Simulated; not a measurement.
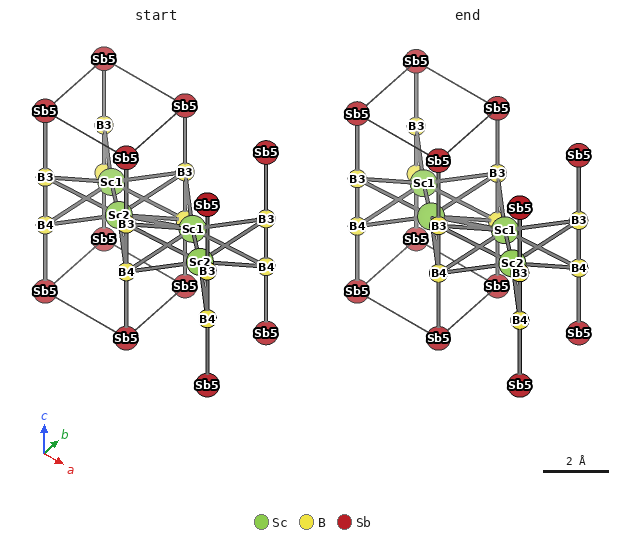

The structure of solid Sc2B2Sb (a generated structure, set up in P6/mmm) before (left) and after (right) a relaxation, at one scale.

The picture is a ball-and-stick view of the cell of the calculation, repeated 2 × 1 × 1 with one cell outlined, seen from a free direction.

Theory: DFT PBE, scalar-relativistic, plane waves, PAW.

Input file:
```yaml
crystal:
  lattice:
    - [4.3468864467, 0.0, 0.0]
    - [-2.1734432233, 3.7645140902, 0.0]
    - [0.0, 0.0, 6.1199998367]
  atoms:
    - { symbol: Sc, position: [0.3333333333, 0.6666666667, 0.5] }
    - { symbol: Sc, position: [0.6666666667, 0.3333333333, 0.5] }
    - { symbol: B, position: [0.0, 0.0, 0.6322387348] }
    - { symbol: B, position: [0.0, 0.0, 0.3677612652] }
    - { symbol: Sb, position: [0.0, 0.0, 0.0] }
basis:
  ecutwfc: 420
kpoints:
  mp_grid: { grid: [12, 12, 6] }
hamiltonian:
  xc: pbe
scf:
  occupations: { method: gaussian, width: 0.1 }
output:
  forces: true
  stress: true
  eigenvalues: true
relax:
  adjacent_minimum: "off"
  f_tol: 0.01
  max_steps: 80
  cell: { stress_tol: 0.05 }
```

Launched with:
```bash
dft run input.yaml --threads 1 --pin off --max-ram 2560MiB --backend cpu --events-out ev --progress --plain --runs-dir out
```

**Summarise the run.**

The largest moves relative to the cell, 0.010 Å, are those of B3 and B4. B3 goes along +c. Sc and Sb stay in place. Cell: a = b 4.347 → 4.360 Å (+0.3 %), c 6.120 → 6.028 Å (−1.5 %). Volume −0.9 %. Some distances before and after: B3–Sb5 2.251 → 2.207 Å, Sc1–Sc2 2.510 → 2.517 Å, Sc1–B3 2.637 → 2.643 Å, B3–B4 1.619 → 1.614 Å. The space group stays P6/mmm (No. 191). Over 4 accepted moves (6 points after the start) the energy falls by 2.6 meV per atom. The largest force component goes from 0.17 to 0.0012 eV/Å. Pressure: −0.56 GPa at the start and 0.00 GPa at the end. The line search rejected the trial step at point 3 of the run, counted from 0. At 1 point the geometry stayed and the basis and grid were re-selected for the new cell (energy shift of 0.1 meV per atom at most each time).

Cost: the PBE cell relaxation behind this (5 atoms in its input) took 97 s of wall time on one thread of Arm Neoverse V2, with a peak memory of 0.49 GiB. The host was shared, so the time is rough. The program was a development build.
